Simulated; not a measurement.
CH₅BClFO₂: several calculations on one system

**1. Relaxation**

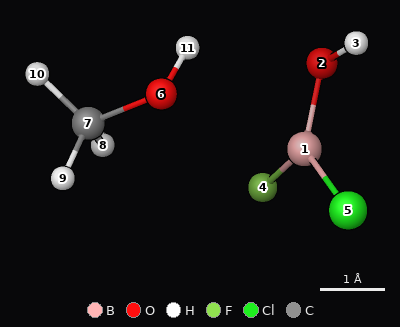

This is the input geometry for a relaxation of CH5BClFO2. Style: ball-and-stick. Shown face on.

The run was meant to prepare an end point of a later path (reaction) calculation, from a guessed geometry; whether the relaxed structure still is that end point isn't judged here.

Theory: RKS PBE/def2-SVP.

Input file:
```yaml
crystal:
  periodic: [false, false, false]
  atoms:
    - { symbol: B, position_ang: [-0.053759, -0.414744, 0.227024] }
    - { symbol: O, position_ang: [-0.806126, -0.894734, 1.288313] }
    - { symbol: H, position_ang: [-1.744247, -0.977336, 1.033416] }
    - { symbol: F, position_ang: [1.265137, -0.32945, 0.385759] }
    - { symbol: Cl, position_ang: [-0.767979, -0.134561, -1.375543] }
    - { symbol: O, position_ang: [-0.356884, 1.872977, 1.438807] }
    - { symbol: C, position_ang: [0.865573, 2.508684, 1.796695] }
    - { symbol: H, position_ang: [1.726638, 1.798502, 1.840461] }
    - { symbol: H, position_ang: [1.084683, 3.261885, 1.0103] }
    - { symbol: H, position_ang: [0.789392, 3.045721, 2.77201] }
    - { symbol: H, position_ang: [-0.530229, 1.146556, 2.090557] }
basis:
  gaussian: { orbitals: def2-SVP }
hamiltonian:
  xc: pbe
relax:
  f_tol: 0.03
  max_steps: 50
```

Run as
```bash
dft run input.yaml --threads 4 --pin off --max-ram 5120MiB --backend cpu --events-out ev --progress --plain --runs-dir out
```

Q: What does the optimiser find from here?

A: The energy falls by 3.26 kcal/mol in 12 geometry steps. The largest force component goes from 0.59 to 0.027 eV/Å. The atom that moves furthest after the best rigid fit is Cl5 (0.91 Å). By element the largest moves are Cl 0.91 Å, H 0.75 Å, O 0.58 Å, B 0.47 Å, F 0.32 Å, C 0.26 Å. Some distances before and after: B1–O6 2.607 → 1.806 Å, B1–Cl5 1.777 → 1.838 Å, B1–F4 1.331 → 1.364 Å, O6–C7 1.424 → 1.440 Å. Among the angles between lasting bonds that change: F4–B1–Cl5 119.7° → 115.2°, O2–B1–Cl5 121.8° → 118.7°, C7–O6–H11 108.2° → 111.3°.

Final geometry:

```xyz
11

B    -0.0610   -0.0695    0.5509
O    -0.9445   -0.9588    1.1462
H    -1.8183   -0.9119    0.7220
F     1.2640   -0.3544    0.7032
Cl   -0.5183    0.6805   -1.0630
O    -0.2110    1.3524    1.6549
C     0.8148    2.3607    1.5940
H     1.8141    1.9348    1.8152
H     0.8001    2.7370    0.5547
H     0.5718    3.1855    2.2926
H    -0.2396    0.9273    2.5372
```

The end point in the same view:

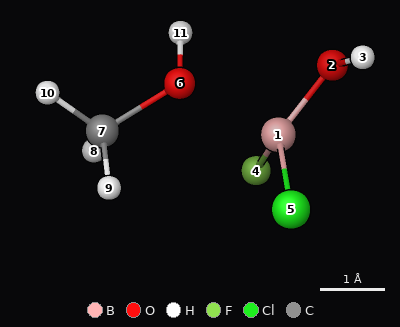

Limits of the set-up: the start holds two separate molecules, 2.2 Å apart at their closest, whose relative position is a soft coordinate and is computed without a dispersion correction.

**2. Relaxation**

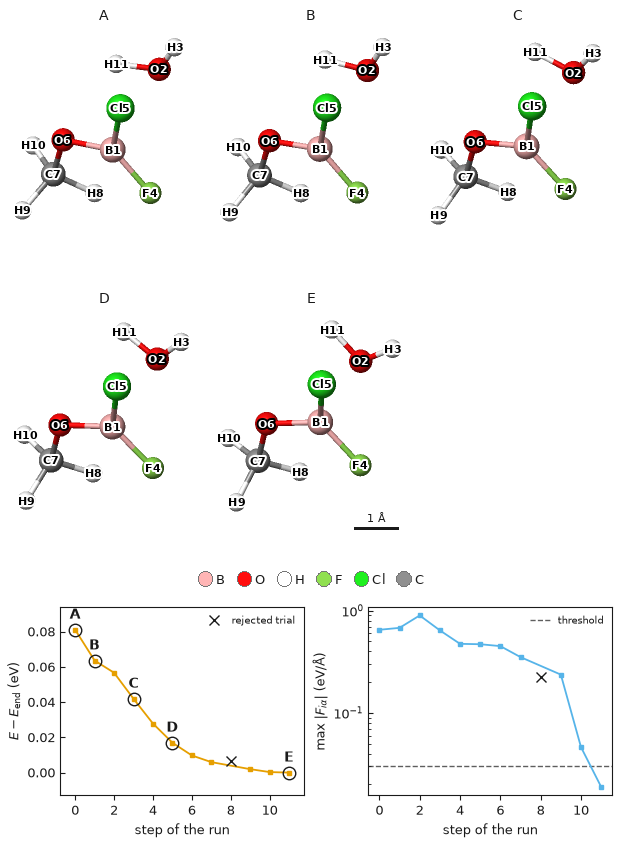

Frames of a relaxation of CH₅BClFO₂, marked on the history of the run. A ball-and-stick model, seen from a free direction.

The run was meant to prepare an end point of a later path (reaction) calculation, from a guessed geometry; whether the relaxed structure still is that end point isn't judged here.

Level of theory: RKS PBE/def2-SVP.

Input file:
```yaml
crystal:
  periodic: [false, false, false]
  atoms:
    - { symbol: B, position_ang: [0.070991, 0.633348, 0.027748] }
    - { symbol: O, position_ang: [-0.630385, -0.614622, 2.207686] }
    - { symbol: H, position_ang: [-1.267209, -1.185324, 1.73689] }
    - { symbol: F, position_ang: [1.278169, 0.095172, -0.125488] }
    - { symbol: Cl, position_ang: [-1.285219, 0.010815, -0.931946] }
    - { symbol: O, position_ang: [-0.154641, 1.768338, 0.779933] }
    - { symbol: C, position_ang: [0.923312, 2.348178, 1.517455] }
    - { symbol: H, position_ang: [1.726321, 1.615127, 1.734299] }
    - { symbol: H, position_ang: [1.350406, 3.198797, 0.94676] }
    - { symbol: H, position_ang: [0.518921, 2.736622, 2.473327] }
    - { symbol: H, position_ang: [-1.058465, 0.27705, 2.141135] }
basis:
  gaussian: { orbitals: def2-SVP }
hamiltonian:
  xc: pbe
relax:
  f_tol: 0.03
  max_steps: 50
```

Launched with:
```bash
dft run input.yaml --threads 4 --pin off --max-ram 5120MiB --backend cpu --events-out ev --progress --plain --runs-dir out
```

What happens along the run?

After 10 accepted moves (11 points after the start) the energy has fallen by 0.081 eV. Largest force component: 0.65 eV/Å at the start, 0.019 eV/Å at the end. The line search rejected the trial step at point 8 of the run, counted from 0. The largest moves after the best rigid fit, 0.50 Å, are those of H3 and H11. By element the largest moves are H 0.50 Å, O 0.34 Å, B 0.31 Å, F 0.28 Å, Cl 0.22 Å, C 0.10 Å. Near-neighbour distances that change, for instance: B1–O2 2.608 → 1.988 Å, B1–Cl5 1.774 → 1.823 Å, B1–F4 1.331 → 1.353 Å, O2–H11 0.991 → 0.979 Å. Bond angles that change, for instance: F4–B1–Cl5 119.3° → 116.4°. From step 0 to 1: H11 moves most (0.11 Å), energy −0.017 eV. From step 1 to 3: H11 moves most (0.19 Å), energy −0.022 eV. From step 3 to 5: H3 moves most (0.14 Å), energy −0.025 eV. From step 5 to 11: H3 moves most (0.19 Å), energy −0.017 eV.

Limits of the set-up: the start holds two separate molecules, 2.2 Å apart at their closest, whose relative position is a soft coordinate and is computed without a dispersion correction.

**3. Path**

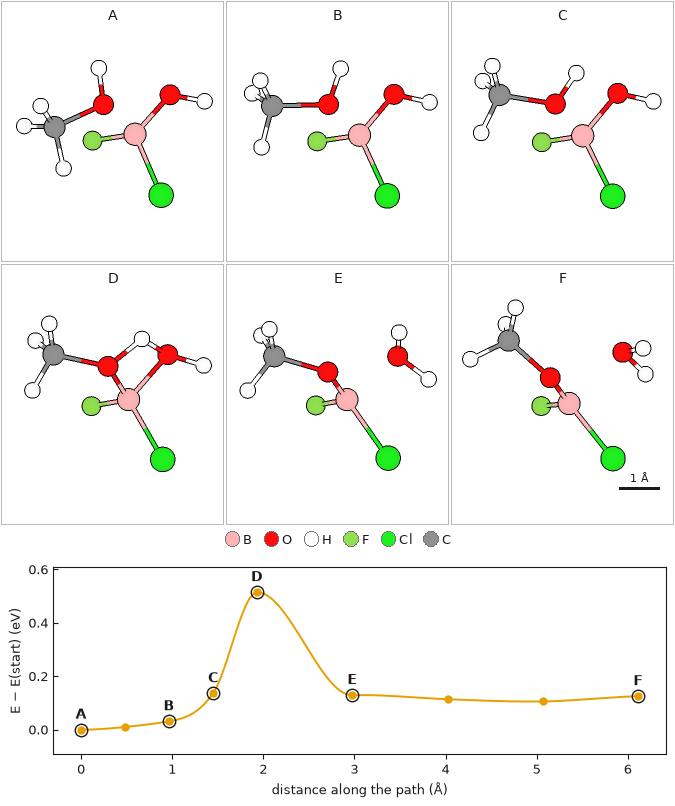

A search for the minimum-energy path of CH₅BClFO₂ by the nudged elastic band. Images are numbered from 0 (start) to 8 (end). Frames A to F are images 0, 2, 3, 4, 5, 8. A ball-and-stick model, seen at a tilt.

Level of theory: RKS PBE/def2-SVP. Run with 7 movable images; climbing image; force threshold 0.03 eV/Å; iteration limit 60; starting path through a guess of the saddle point.

Describe the mechanism and the energy profile.

Breaking: B–O (1.39 → 1.99 Å), H–O (0.98 → 2.63 Å). Forming: B–O (1.81 → 1.37 Å), H–O (2.45 → 0.98 Å). Forward barrier 0.51 eV, backward barrier 0.39 eV, with image 4 at the top; the reaction energy is +0.13 eV. The band converged in 21 iterations. The largest component of the band force went from 15 to 0.025 eV/Å. The climbing image converged on the top of the path. Its vibrational analysis gives one imaginary mode (1052i cm⁻¹), as a transition state must have.

The run took 3 min on 4 threads of Intel(R) Xeon(R) Platinum 8259CL CPU @ 2.50GHz (Skylake/Cascade Lake), with other jobs on the host, peak memory 0.18 GiB.
